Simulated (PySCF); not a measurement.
# C₄H₉OPSi: what the fields show

```yaml
atoms:
  - { symbol: C, position_ang: [-0.5536, 2.3848, -1.1584] }
  - { symbol: C, position_ang: [-0.1626, 1.1445, -0.8535] }
  - { symbol: C, position_ang: [-0.8657, 0.2518, 0.0860] }
  - { symbol: C, position_ang: [-0.0742, -0.7663, 0.9879] }
  - { symbol: Si, position_ang: [1.7941, -0.9239, 0.9600] }
  - { symbol: P, position_ang: [-1.1518, -1.5019, -0.2395] }
  - { symbol: O, position_ang: [-2.3943, -2.2916, -0.0130] }
  - { symbol: H, position_ang: [-0.0032, 2.9897, -1.8822] }
  - { symbol: H, position_ang: [-1.4372, 2.8359, -0.6967] }
  - { symbol: H, position_ang: [0.7313, 0.7354, -1.3412] }
  - { symbol: H, position_ang: [-1.7117, 0.7153, 0.6093] }
  - { symbol: H, position_ang: [-0.4928, -0.8318, 2.0015] }
  - { symbol: H, position_ang: [2.1851, -2.0656, 1.8380] }
  - { symbol: H, position_ang: [2.2627, -1.2013, -0.4331] }
  - { symbol: H, position_ang: [2.4486, 0.3294, 1.4416] }
  - { symbol: H, position_ang: [-0.3358, -1.8457, -1.3474] }
```

Geometry: PBE0-D3(BJ)/def2-SVP.

Method: PBE0/pcSseg-1, SCF density, gas phase, non-relativistic in PySCF.

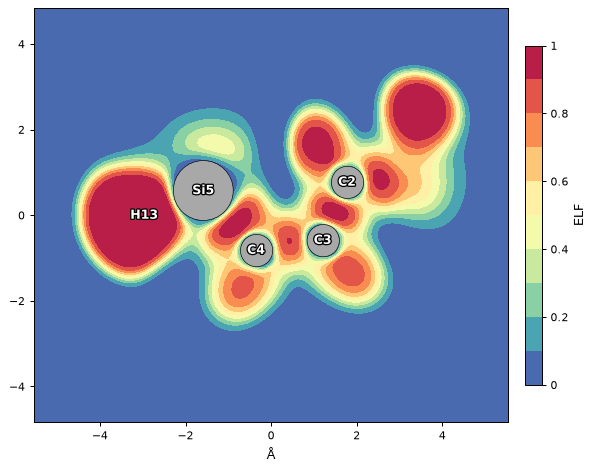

Figure 1. Electron localisation function on the plane of atoms C3, C4 and Si5. Grey discs cover the atomic cores.

**What do the fields say about this system?**

- Atoms in the plane: C, Si and H.
- C–Si (1.88 Å): the ELF peaks at about 0.95 between the atoms, as expected for a covalent bond.
- C–C (1.47 Å): the ELF peaks at about 0.95 between the atoms; localised, covalent bonding.

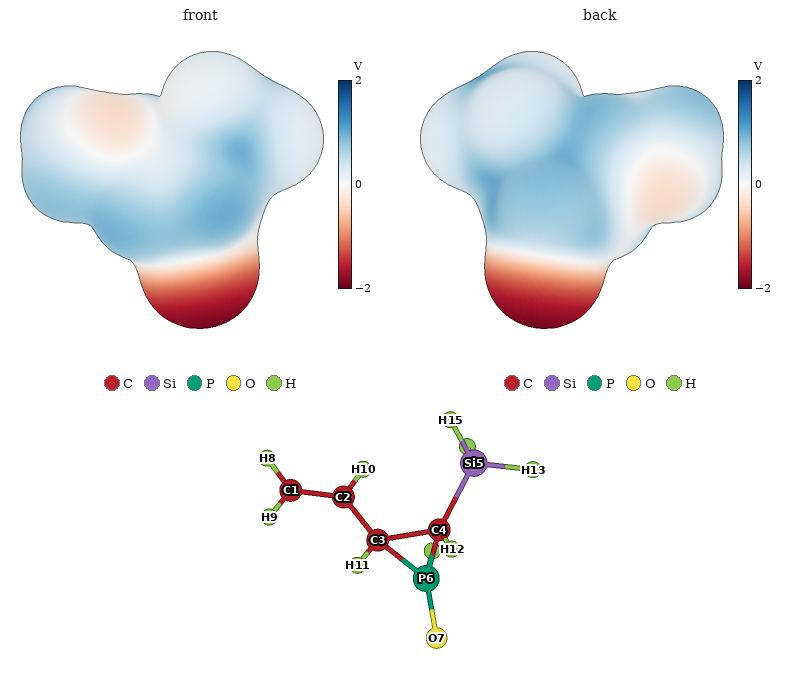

Figure 2. The molecular electrostatic potential painted on the density surface at 0.001 e/bohr³, seen from the front and from behind; the colour scale runs from red (negative) to blue (positive). The bare structure is drawn below in the same view.

**Describe the electrostatic potential map.**

The most negative region (about −1.9 V) lies over O7, the most positive (about +1.0 V) over the H, P and Si atoms. O7 is a likely acceptor of a hydrogen bond.

**How polar is the molecule by this calculation?**

Its dipole moment is 3.40 D.

Run time: the PBE0/pcSseg-1 NMR shielding run behind this (16 atoms in its input) needed 47 s (wall time) on one thread of Intel Xeon Platinum 8259CL, with a peak memory of 0.86 GiB. The host was shared with other jobs, which can slow a run.
